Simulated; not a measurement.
**Ligand exchange: SiH3Br + CBrF3 → SiH3F + CBr2F2**

Species: SiH3Br `[SiH3]Br`, singlet; CBrF3 (bromofluoroform) `FC(F)(F)Br`, singlet; SiH3F `F[SiH3]`, singlet; CBr2F2 (dibromodifluoromethane) `FC(F)(Br)Br`, singlet. The partners trade Br for F: Si–Br and C–F bonds give way to Si–F and C–Br.

Shapes, held fixed at every level: PBE0-D4/def2-TZVP. Programs: an electronic-structure code. The zero-point and thermal change to 298 K, harmonic and unscaled (PBE0-D4/def2-TZVP), is -1.5 kJ/mol.

| level | kind | ΔH(298 K) (kJ/mol) | less CCSD(T)/def2-TZVPP |
| --- | --- | --- | --- |
| HF/def2-TZVPP | Hartree–Fock | +19.1 | +21.9 |
| PBE0-D4/def2-TZVPP | global hybrid | +9.4 | +12.2 |
| r2SCAN0-D4/def2-TZVPP | global hybrid | +10.1 | +12.9 |
| wB97X-V/def2-TZVPP | range-separated hybrid | +4.4 | +7.2 |
| B2PLYP/def2-TZVPP | double hybrid | -5.8 | -3.0 |
| MP2/def2-SVP | perturbation theory | +25.9 | +28.7 |
| CCSD(T)/def2-SVP | coupled cluster or CI | +30.9 | +33.7 |
| CCSD(T)/def2-TZVPP | coupled cluster or CI | -2.8 | 0.0 |

The highest level, CCSD(T)/def2-TZVPP, gives ΔH(298 K) = -2.8 kJ/mol; the levels span -5.8 to +30.9. That is about zero within the method's error. They disagree on the sign: 6 of 8 are positive. The column of differences is taken from that level and isn't an error. No measured value is set beside it here. Relativity is left out for Br. Outer-core shells of Br are correlated in most correlated rows, in sets that cover them unevenly.

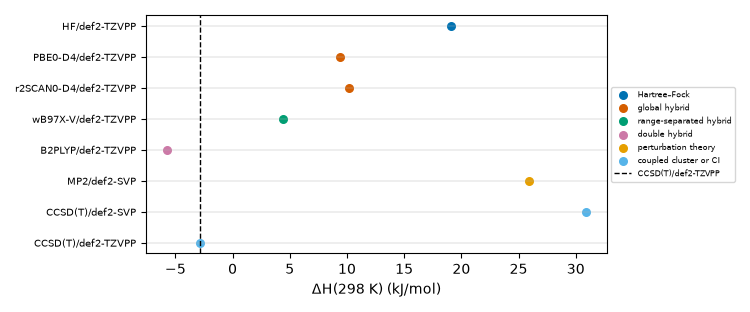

The values of the table, level by level.

Timing: 28 timed runs behind this (inputs of 5 atoms) took 0.25 to 43 s of wall time each (median 2.4 s), on 2 to 4 threads of various Arm Neoverse and Intel Xeon processors (where recorded). Of these: CCSD(T)/def2-SVP single point (4 runs), 0.25 to 3.3 s each; PBE0-D4/def2-TZVP vibrational analysis (4 runs), 7.5 to 43 s each. Each time covers all that its run computed. Some hosts were shared, and the program was a development build.
